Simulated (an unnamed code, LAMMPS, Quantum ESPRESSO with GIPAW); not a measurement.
# 29Si and 11B NMR of a model of borosilicate glass, part 2 of 3

LAMMPS, the unnamed code and Quantum ESPRESSO with GIPAW; PBE.

So far: Melt and quench; Relaxing the model.

**2. Relaxing the model (continued)**

Level of this step: DFT, PBE, plane waves, PAW, scalar-relativistic, relaxation; PAW set soft_1 (unnamed code).

The steps of the relaxation (22 of 39):

```csv
step,energy less that of the first step (eV),largest force component (eV/Å),pressure (GPa),volume (Å³)
1,0.0000,3.9767,-2.20,408.50
3,-1.5410,0.7457,0.18,413.56
5,-1.7183,0.4788,0.16,407.41
6,-1.7477,0.1504,-0.10,409.31
8,-1.7768,0.2319,-0.23,410.85
10,-1.7812,0.0992,-0.03,411.84
12,-1.7854,0.1363,0.07,411.81
14,-1.7904,0.1296,-0.18,412.72
15,-1.7974,0.1819,-0.27,412.90
17,-1.8379,0.4179,-0.58,412.62
19,-1.9453,0.3163,-0.04,408.34
21,-1.9756,0.2346,0.12,407.75
23,-2.0262,0.2711,-0.02,407.94
25,-2.0740,0.1860,0.12,407.04
26,-2.0899,0.1974,0.13,407.57
28,-2.1056,0.0965,-0.01,409.16
30,-2.1128,0.0458,0.02,408.07
32,-2.1139,0.0293,-0.03,408.58
34,-2.1771,0.1131,0.04,410.51
35,-2.1775,0.1116,0.05,410.46
37,-2.1804,0.1805,-0.03,411.46
39*,-2.1913,0.0337,-0.01,411.57
```

Relaxation steps marked * repeat the geometry before them on a plane-wave basis chosen anew for their cell, so energy and pressure can jump there. Other such steps can lie between the rows shown. Relaxation step 20 was tried and not accepted.

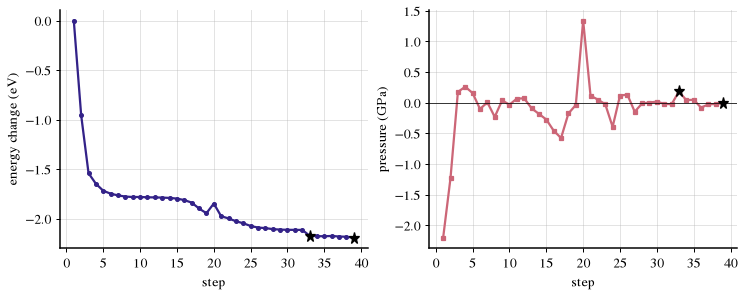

Energy and pressure along the relaxation. Stars mark steps on a basis chosen anew.

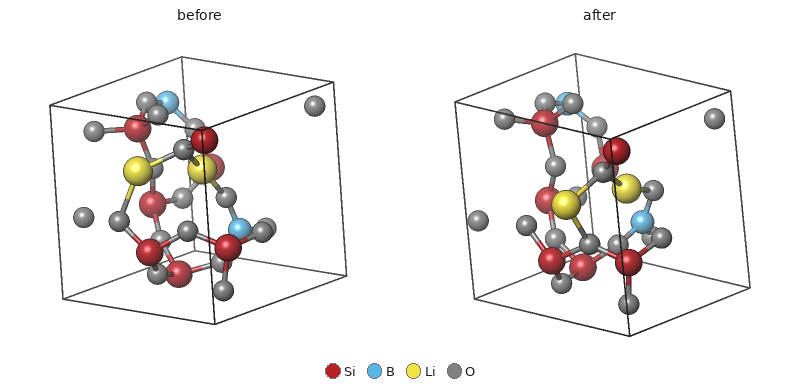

Before and after, at one scale. Bonds to atoms that aren't drawn are left out.

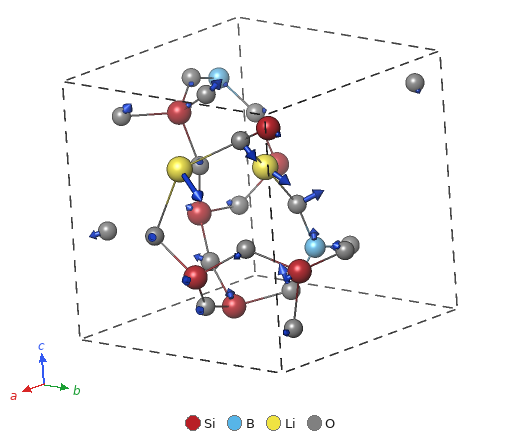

Displacements in the relaxation, scaled, measured against the changing cell; the longest in the cell stands for 1.99 Å. Bonds to atoms that aren't drawn are left out.

```
     cell as run  before  after  change
           a (Å)   7.420  7.089  -4.5 %
           b (Å)   7.420  7.801  +5.1 %
           c (Å)   7.420  7.493  +1.0 %
           α (°)   90.00  95.19  +5.8 %
           β (°)   90.00  90.80  +0.9 %
           γ (°)   90.00  85.94  -4.5 %
volume (Å³/atom)   14.09  14.19  +0.8 %
```

The atoms that moved most (Å, as changes of fractional coordinates times the final cell):

```
atom      dx      dy      dz  length
Li11   0.820   1.658  -0.741   1.993
 O16  -0.806   0.485   0.335   0.999
 O26   0.134  -0.292   0.906   0.961
Li10  -0.161   0.800  -0.480   0.947
 O28  -0.041   0.563  -0.599   0.823
 O19   0.046  -0.776  -0.160   0.794
 O27  -0.650   0.097   0.324   0.733
 O23   0.025   0.424   0.437   0.609
```

Final coordinates:

```cif
data_structure
_symmetry_space_group_name_H-M 'P 1'
_symmetry_Int_Tables_number 1
_cell_length_a 7.0887
_cell_length_b 7.8006
_cell_length_c 7.4928
_cell_angle_alpha 95.189
_cell_angle_beta 90.799
_cell_angle_gamma 85.935
_cell_volume 411.57
loop_
_atom_site_label
_atom_site_type_symbol
_atom_site_fract_x
_atom_site_fract_y
_atom_site_fract_z
_atom_site_occupancy
Si1 Si 0.46495 0.11266 0.39062 1
Si2 Si 0.03786 0.15314 0.45606 1
Si3 Si 0.49777 0.16393 0.79988 1
Si4 Si 0.93578 0.48291 0.26950 1
Si5 Si 0.77443 0.85526 0.29120 1
Si6 Si 0.57085 0.38246 0.12795 1
Si7 Si 0.80759 0.87573 0.86869 1
B8 B 0.13994 0.03191 0.78663 1
B9 B 0.28891 0.57166 0.32432 1
Li10 Li 0.52982 0.68824 0.57500 1
Li11 Li 0.01065 0.67522 0.60825 1
O12 O 0.56233 0.91315 0.37474 1
O13 O 0.94473 0.34590 0.42467 1
O14 O 0.49931 0.20830 0.59053 1
O15 O 0.77738 0.83123 0.07638 1
O16 O 0.26180 0.64208 0.49106 1
O17 O 0.03847 0.90797 0.85083 1
O18 O 0.79564 0.41654 0.10791 1
O19 O 0.14816 0.50815 0.20382 1
O20 O 0.84652 0.66941 0.36688 1
O21 O 0.06179 0.14632 0.67091 1
O22 O 0.90943 0.00139 0.37481 1
O23 O 0.69574 0.06473 0.85054 1
O24 O 0.23927 0.11300 0.35303 1
O25 O 0.32704 0.03909 0.83629 1
O26 O 0.47225 0.54760 0.24903 1
O27 O 0.47734 0.34520 0.92887 1
O28 O 0.75487 0.72834 0.72108 1
O29 O 0.56090 0.21102 0.23794 1
```

**3. Electric field gradients**

Nuclei with spin above ½ feel the field gradient, which sets the width and offset of their lines. It is a ground-state property, so one SCF run gives it.

This step: DFT, PBE, plane waves, PAW, scalar-relativistic, field gradients; PAW set soft_1, on the relaxed atoms.

File input.yaml:

```yaml
crystal:
  lattice:
    - [7.08366224, 0.26250886, -0.04459361]
    - [0.26250886, 7.78848915, -0.34534177]
    - [-0.04459361, -0.34534177, 7.48473232]
  atoms:
    - { symbol: Si, position: [0.46495255, 0.11266213, 0.39062198] }
    - { symbol: Si, position: [0.03785752, 0.1531354, 0.45605846] }
[... 21 atom lines left out ...]
    - { symbol: O, position: [0.2392717, 0.11299738, 0.35302976] }
    - { symbol: O, position: [0.327042, 0.03909017, 0.83629062] }
    - { symbol: O, position: [0.47224646, 0.54759615, 0.24902642] }
    - { symbol: O, position: [0.47734016, 0.34520157, 0.92887116] }
    - { symbol: O, position: [0.75487081, 0.72834478, 0.7210807] }
    - { symbol: O, position: [0.56089949, 0.21102417, 0.23793817] }
  symmetry: { detect: false }
kpoints:
  mp_grid: { grid: [2, 2, 2] }
scf:
  occupations: { method: fixed }
hamiltonian:
  xc: pbe
  pseudopotentials: { kind: paw, frozen_core: stored, paw: { folder: soft_1 } }
output:
  forces: true
  stress: true
  efg: { quadrupole_moments_barn: { B: 0.04059, Li: -0.0401, O: -0.02558 } }
  write_density: true
  write_potential: true
  elf: true
  volumetric_format: npy
```

Started as:

```sh
> dft run input.yaml --threads 4 --pin off --max-ram 14336MiB --backend cpu --events-out ev --progress --plain --runs-dir out
```

Numbers of over 12 decimals in the logs are rounded to 6 here.

What it wrote:

```text
[... set-up, SCF cycles and energies left out ...]
--- PAW observables at the nuclei: V_zz in 10²¹ V/m², potentials from the cell's mean, atoms counted from 1 ---
  atom   1  Si V_zz =    +1.064107   η = 0.5345   by run symmetry: not_imposed
            electrostatic potential = -1352.383099 V   contact ρ = none
  atom   2  Si V_zz =    -0.537132   η = 0.5133   by run symmetry: not_imposed
            electrostatic potential = -1352.304535 V   contact ρ = none
  atom   3  Si V_zz =    +1.035293   η = 0.4938   by run symmetry: not_imposed
            electrostatic potential = -1352.573955 V   contact ρ = none
  atom   4  Si V_zz =    -2.855533   η = 0.5865   by run symmetry: not_imposed
            electrostatic potential = -1352.581656 V   contact ρ = none
  atom   5  Si V_zz =    -1.265613   η = 0.5696   by run symmetry: not_imposed
            electrostatic potential = -1352.255480 V   contact ρ = none
  atom   6  Si V_zz =    -1.361840   η = 0.9949   by run symmetry: not_imposed
            electrostatic potential = -1352.578007 V   contact ρ = none
  atom   7  Si V_zz =    -4.114388   η = 0.1827   by run symmetry: not_imposed
            electrostatic potential = -1353.389983 V   contact ρ = none
  atom   8  B  V_zz =    +2.526477   η = 0.1901   by run symmetry: not_imposed   C_q = +2.4796 MHz
            electrostatic potential = -317.830546 V   contact ρ = none
  atom   9  B  V_zz =    +2.257852   η = 0.7220   by run symmetry: not_imposed   C_q = +2.2160 MHz
            electrostatic potential = -318.964712 V   contact ρ = none
  atom  10  Li V_zz =    -0.480042   η = 0.2070   by run symmetry: not_imposed   C_q = +0.4655 MHz
            electrostatic potential = -165.605694 V   contact ρ = none
  atom  11  Li V_zz =    -0.472860   η = 0.3114   by run symmetry: not_imposed   C_q = +0.4585 MHz
            electrostatic potential = -165.685046 V   contact ρ = none
  atom  12  O  V_zz =    +8.935492   η = 0.5726   by run symmetry: not_imposed   C_q = -5.5268 MHz
            electrostatic potential = -616.856063 V   contact ρ = none
  atom  13  O  V_zz =    +9.764976   η = 0.2986   by run symmetry: not_imposed   C_q = -6.0398 MHz
            electrostatic potential = -616.862425 V   contact ρ = none
  atom  14  O  V_zz =    +9.606389   η = 0.3390   by run symmetry: not_imposed   C_q = -5.9418 MHz
            electrostatic potential = -616.963543 V   contact ρ = none
  atom  15  O  V_zz =   +10.659696   η = 0.0374   by run symmetry: not_imposed   C_q = -6.5933 MHz
            electrostatic potential = -617.253077 V   contact ρ = none
  atom  16  O  V_zz =    -5.561736   η = 0.5758   by run symmetry: not_imposed   C_q = +3.4401 MHz
            electrostatic potential = -618.808148 V   contact ρ = none
  atom  17  O  V_zz =    +9.507828   η = 0.5827   by run symmetry: not_imposed   C_q = -5.8808 MHz
            electrostatic potential = -617.138705 V   contact ρ = none
  atom  18  O  V_zz =    +8.948383   η = 0.4875   by run symmetry: not_imposed   C_q = -5.5348 MHz
            electrostatic potential = -617.094132 V   contact ρ = none
  atom  19  O  V_zz =    +9.018828   η = 0.1703   by run symmetry: not_imposed   C_q = -5.5783 MHz
            electrostatic potential = -617.401430 V   contact ρ = none
  atom  20  O  V_zz =    +9.568277   η = 0.3014   by run symmetry: not_imposed   C_q = -5.9182 MHz
            electrostatic potential = -616.818115 V   contact ρ = none
  atom  21  O  V_zz =   +10.440873   η = 0.7399   by run symmetry: not_imposed   C_q = -6.4579 MHz
            electrostatic potential = -617.006485 V   contact ρ = none
  atom  22  O  V_zz =   +10.912262   η = 0.1117   by run symmetry: not_imposed   C_q = -6.7495 MHz
            electrostatic potential = -616.971706 V   contact ρ = none
  atom  23  O  V_zz =    +9.639807   η = 0.2172   by run symmetry: not_imposed   C_q = -5.9624 MHz
            electrostatic potential = -617.464553 V   contact ρ = none
  atom  24  O  V_zz =    +9.498930   η = 0.1767   by run symmetry: not_imposed   C_q = -5.8753 MHz
            electrostatic potential = -617.014719 V   contact ρ = none
  atom  25  O  V_zz =    +9.600139   η = 0.3560   by run symmetry: not_imposed   C_q = -5.9379 MHz
            electrostatic potential = -617.001140 V   contact ρ = none
  atom  26  O  V_zz =    +9.434614   η = 0.3857   by run symmetry: not_imposed   C_q = -5.8355 MHz
            electrostatic potential = -617.355908 V   contact ρ = none
  atom  27  O  V_zz =    +9.224006   η = 0.3934   by run symmetry: not_imposed   C_q = -5.7052 MHz
            electrostatic potential = -617.120091 V   contact ρ = none
  atom  28  O  V_zz =    +4.613307   η = 0.5064   by run symmetry: not_imposed   C_q = -2.8534 MHz
            electrostatic potential = -619.079145 V   contact ρ = none
  atom  29  O  V_zz =   +10.155557   η = 0.1437   by run symmetry: not_imposed   C_q = -6.2814 MHz
            electrostatic potential = -617.062700 V   contact ρ = none
--- Band table (eV; the first three rows and the last of 8) ---
[...]
```

It took 11 s on 4 threads of Arm Neoverse V1, shared host; peak memory 1.2 GiB; 43 s of CPU time.

The largest coupling is 6.7 MHz, on O22 (bridging Si-O-Si).

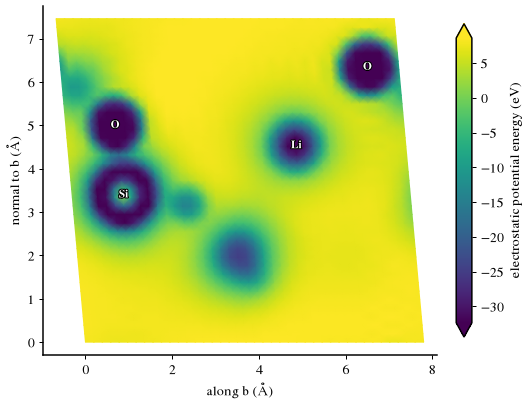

Electrostatic potential energy in the bc plane at fractional x = 0.038, with atoms of Si and Li and O within 0.2 Å of it. With pseudopotentials it is smooth inside the atoms' cores, unlike the true potential.

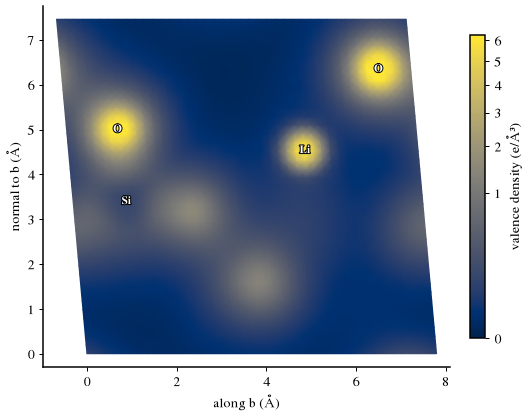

Valence density in the bc plane at fractional x = 0.038, with atoms of Si and Li and O within 0.2 Å of it. It is the smooth field of the valence electrons, not physical close to the nuclei. The colour scale is stretched toward low values.

**4. The SCF step for GIPAW**

The magnetic response is built on the occupied wave functions of its own program, converged tightly since errors pass straight into the currents.

A patched development version of Quantum ESPRESSO. The PAW files were made with ld1.x from the pslibrary 1.0.0 recipes, with GIPAW reconstruction switched on.

File scf.in:

```
&control
  calculation = 'scf'
  prefix = 'x'
  outdir = './tmp/'
  pseudo_dir = './'
/
&system
  ibrav = 0
  nat = 29
  ntyp = 4
  ecutwfc = 50
  ecutrho = 330
  nbnd = 74
  nosym = .true.
/
&electrons
  conv_thr = 1.0d-09
  mixing_beta = 0.7
  electron_maxstep = 100
/
ATOMIC_SPECIES
  Si 28.085 Si.pbe-n-kjpaw_psl.1.0.0-gipaw.UPF
  B 10.810 B.pbe-n-kjpaw_psl.1.0.0-gipaw.UPF
  Li 6.940 Li.pbe-sl-kjpaw_psl.1.0.0-gipaw.UPF
  O 15.999 O.pbe-n-kjpaw_psl.1.0.0-gipaw.UPF
CELL_PARAMETERS angstrom
  7.08366224 0.26250886 -0.04459361
  0.26250886 7.78848915 -0.34534177
  -0.04459361 -0.34534177 7.48473232
ATOMIC_POSITIONS crystal
  Si 0.46495255 0.11266213 0.39062198
  Si 0.03785752 0.15313540 0.45605846
  Si 0.49776976 0.16393250 0.79988241
  Si 0.93578126 0.48291094 0.26949902
  Si 0.77442728 0.85525681 0.29120082
  Si 0.57084627 0.38246169 0.12795170
  Si 0.80759149 0.87573269 0.86869232
  B 0.13993840 0.03191448 0.78662589
  B 0.28891318 0.57165686 0.32431565
  Li 0.52982001 0.68823750 0.57499819
  Li 1.01064527 0.67521715 0.60824704
  O 0.56232774 0.91314893 0.37473657
  O 0.94472971 0.34590421 0.42467270
  O 0.49931346 0.20830495 0.59052714
  O 0.77737553 0.83123400 0.07637697
  O 0.26179691 0.64207887 0.49106166
  O 0.03846556 0.90796772 0.85082633
  O 0.79563758 0.41654375 0.10791138
  O 0.14815774 0.50815160 0.20381633
  O 0.84651902 0.66941091 0.36687926
  O 0.06178963 0.14632489 0.67090874
  O 0.90943340 0.00138960 0.37480622
  O 0.69573710 0.06472520 0.85053539
  O 0.23927170 0.11299738 0.35302976
  O 0.32704200 0.03909017 0.83629062
  O 0.47224646 0.54759615 0.24902642
  O 0.47734016 0.34520157 0.92887116
  O 0.75487081 0.72834478 0.72108070
  O 0.56089949 0.21102417 0.23793817
K_POINTS automatic
  2 2 2 1 1 1
```

Started as:

```sh
> mpirun -np 4 pw.x -nk 2 -in scf.in > scf.out
```

What it wrote:

```text
bravais-lattice index     =            0
     lattice parameter (alat)  =      13.3956  a.u.
     unit-cell volume          =    2777.4281 (a.u.)^3
     number of atoms/cell      =           29
     number of atomic types    =            4
     number of electrons       =       148.00
     number of Kohn-Sham states=           74
     kinetic-energy cutoff     =      50.0000  Ry
     charge density cutoff     =     330.0000  Ry
     scf convergence threshold =      1.0E-09
     mixing beta               =       0.7000
     number of iterations used =            8  plain     mixing
     Exchange-correlation= SLA-PW-PBX-PBC
                           (   1   4   3   4   0   0   0)
[...]
Si                4.00    28.08500     Si( 1.00)
     B                 3.00    10.81000     B ( 1.00)
     Li                3.00     6.94000     Li( 1.00)
     O                 6.00    15.99900     O ( 1.00)

     No symmetry found
[...]
number of k points=     4
[...]
Dense  grid:   281151 G-vectors     FFT dimensions: (  80,  90,  81)

     Smooth grid:   132609 G-vectors     FFT dimensions: (  64,  72,  64)

     Check: negative core charge=   -0.000003

     Initial potential from superposition of free atoms

     starting charge     147.9863, renormalised to     148.0000
     Starting wfcs are  118 randomized atomic wfcs

     Self-consistent Calculation

     iteration #  1     ecut=    50.00 Ry     beta= 0.70
     Davidson diagonalization with overlap
     ethr =  1.00E-02,  avg # of iterations =  2.0

     negative rho (up, down):  1.748E-05 0.000E+00

     total energy              =   -1127.21521655 Ry
     estimated scf accuracy    <       8.56104598 Ry

     iteration #  2     ecut=    50.00 Ry     beta= 0.70
     Davidson diagonalization with overlap
     ethr =  5.78E-03,  avg # of iterations =  8.8

     negative rho (up, down):  1.201E-04 0.000E+00

     total energy              =   -1132.14718973 Ry
     estimated scf accuracy    <       3.70672188 Ry

     iteration #  3     ecut=    50.00 Ry     beta= 0.70
     Davidson diagonalization with overlap
     ethr =  2.50E-03,  avg # of iterations =  3.2

     negative rho (up, down):  1.339E-04 0.000E+00

     total energy              =   -1132.26699939 Ry
     estimated scf accuracy    <       0.96181791 Ry

     iteration #  4     ecut=    50.00 Ry     beta= 0.70
     Davidson diagonalization with overlap
     ethr =  6.50E-04,  avg # of iterations =  6.2

     negative rho (up, down):  1.017E-04 0.000E+00

     total energy              =   -1132.91954298 Ry
     estimated scf accuracy    <       0.18461152 Ry

     iteration #  5     ecut=    50.00 Ry     beta= 0.70
     Davidson diagonalization with overlap
     ethr =  1.25E-04,  avg # of iterations =  7.5

     negative rho (up, down):  3.715E-05 0.000E+00

     total energy              =   -1133.01541735 Ry
     estimated scf accuracy    <       0.09394575 Ry

     iteration #  6     ecut=    50.00 Ry     beta= 0.70
     Davidson diagonalization with overlap
     ethr =  6.35E-05,  avg # of iterations =  7.0

     negative rho (up, down):  5.562E-05 0.000E+00

     total energy              =   -1132.92946648 Ry
     estimated scf accuracy    <       0.22828421 Ry

[...]
total energy              =   -1133.00561927 Ry
[...]
iteration # 26     ecut=    50.00 Ry     beta= 0.70
     Davidson diagonalization with overlap
     ethr =  3.15E-12,  avg # of iterations =  5.8

     negative rho (up, down):  7.787E-05 0.000E+00

     total energy              =   -1133.00561927 Ry
     estimated scf accuracy    <          1.5E-09 Ry

     iteration # 27     ecut=    50.00 Ry     beta= 0.70
     Davidson diagonalization with overlap
     ethr =  1.01E-12,  avg # of iterations =  4.8

     negative rho (up, down):  7.787E-05 0.000E+00

     total energy              =   -1133.00561927 Ry
     estimated scf accuracy    <          1.5E-09 Ry

     iteration # 28     ecut=    50.00 Ry     beta= 0.70
     Davidson diagonalization with overlap
     ethr =  1.01E-12,  avg # of iterations =  2.0

     negative rho (up, down):  7.786E-05 0.000E+00

     End of self-consistent calculation
     [one-electron energies left out]

!    total energy              =   -1133.00561927 Ry
     total all-electron energy =     -6902.149351 Ry
     estimated scf accuracy    <          7.0E-10 Ry

     The total energy is the sum of the following terms:
     one-electron contribution =    -495.73369199 Ry
     hartree contribution      =     318.49255301 Ry
     xc contribution           =    -193.63125310 Ry
     ewald contribution        =    -330.58131713 Ry
     one-center paw contrib.   =    -431.55191005 Ry

     convergence has been achieved in  28 iterations
[...]
JOB DONE.
```

(Part 2 of 3 ends here.)

[Banner, clock, file and message-heading lines were taken out of the pw.x and gipaw.x logs.]

[Logs are printed without paths, hosts, clocks, repeated set-up lines and the standing remarks that a program may print on its own settings, such as how far it seeks lower states.]

[Hosts, paths, dates, database ids (printed as entryN), source tags and the programs' standing remarks are cut or masked in the printed files.]

[Where a shifted k mesh is named, it is that of the shielding runs; field gradients and relaxations by the unnamed code can have run on the unshifted mesh.]

[This study's Quantum ESPRESSO runs used a patched development version (8.0dev).]
